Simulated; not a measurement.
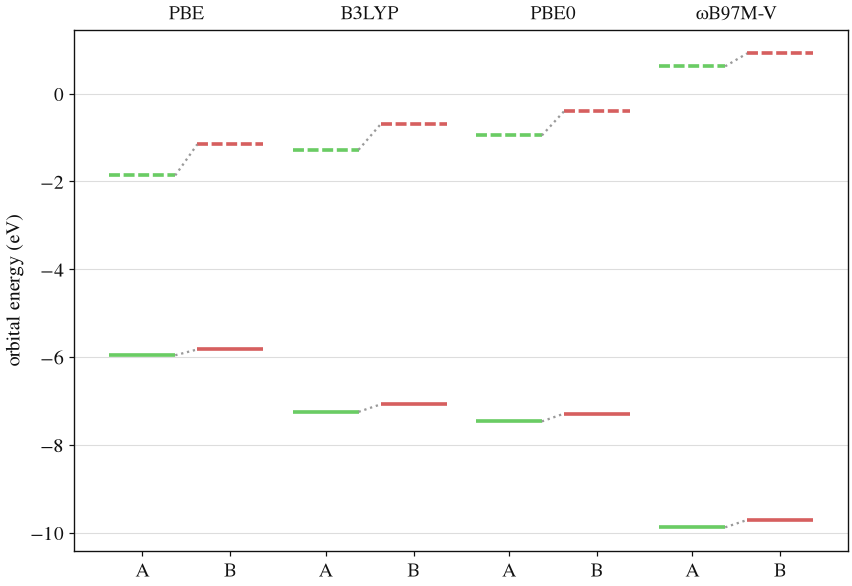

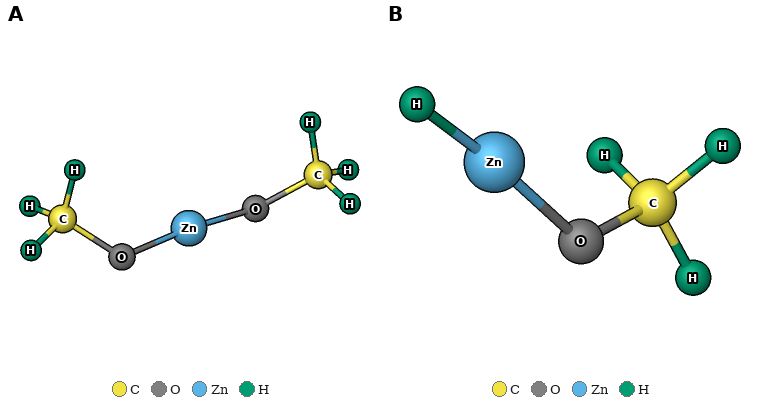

One change: A, C₂H₆O₂Zn (SMILES C[O][Zn][O]C), becomes B, CH₄OZn (SMILES C[O][ZnH]). CH₃O (bound through O) on Zn is replaced by H. HOMO (solid) and LUMO (dashed) computed in def2-TZVPP at PBE0-D4/def2-TZVP geometries, both minima by their frequencies, gas phase. Empty levels above zero depend strongly on the basis.

**What does the change do to HOMO and LUMO?**

PBE: the HOMO rises by 0.13 eV, the LUMO rises by 0.71 eV, and the separation goes from 4.10 to 4.67 eV. B3LYP: the HOMO rises by 0.17 eV, the LUMO rises by 0.58 eV, and the separation goes from 5.97 to 6.38 eV. PBE0: the HOMO rises by 0.18 eV, the LUMO rises by 0.55 eV, and the separation goes from 6.51 to 6.89 eV. ωB97M-V: the HOMO rises by 0.17 eV, the LUMO rises by 0.29 eV, and the separation goes from 10.50 to 10.63 eV.

**Do the functionals agree on the effect?**

They agree on the direction for both levels; the HOMO shift lies between 0.13 and 0.18 eV and the LUMO shift between 0.29 and 0.71 eV, while the separations themselves differ by up to 6.4 eV between functionals.

Known limits of this run: one conformer of each flexible molecule.
